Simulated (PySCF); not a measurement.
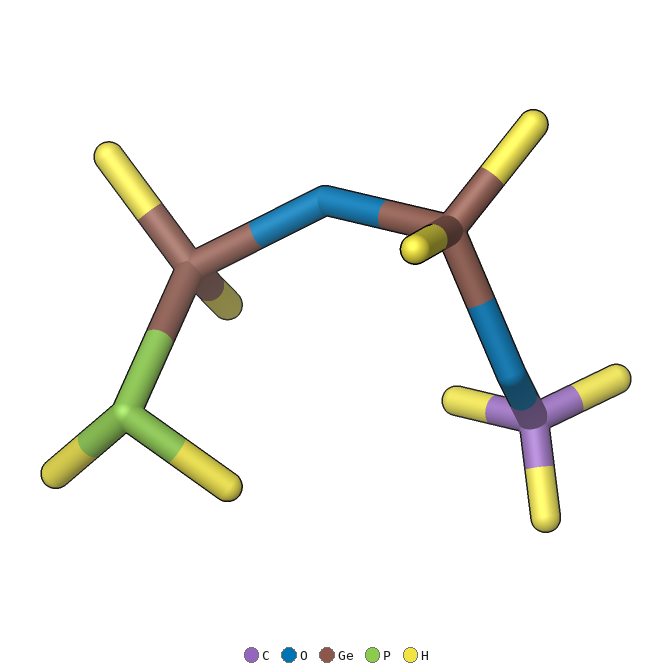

The geometry was computed by an optimisation with GFN2-xTB. No frequency run is at hand to confirm it as a minimum. Level of theory: B3LYP/def2-SVPD, gas phase (PySCF 2.14.0). Excitations: vertical, linear response.

What does the calculation give?

The species is CH₉Ge₂O₂P (`C[O][GeH2][O][GeH2][PH2]`).
- dipole moment: 1.19 D
- HOMO energy (Kohn–Sham orbital): −7.44 eV
- LUMO energy (Kohn–Sham orbital): −0.56 eV
- HOMO–LUMO gap: 6.88 eV
- mean static polarisability: 105.3 bohr³
- lowest vertical singlet excitation: 5.96 eV
- its oscillator strength: 0.016
- brightest of the 8 lowest singlets: 6.65 eV
- its oscillator strength: 0.09

The geometry is semi-empirical. Around Ge, P such bond lengths and angles can be off by a tenth of an ångström or more and by several degrees, and values that hang on the shape move with them.

Run time: the TDDFT B3LYP/def2-SVPD run behind this (15 atoms in its input) took 82 s of wall time on one thread (processor not recorded).
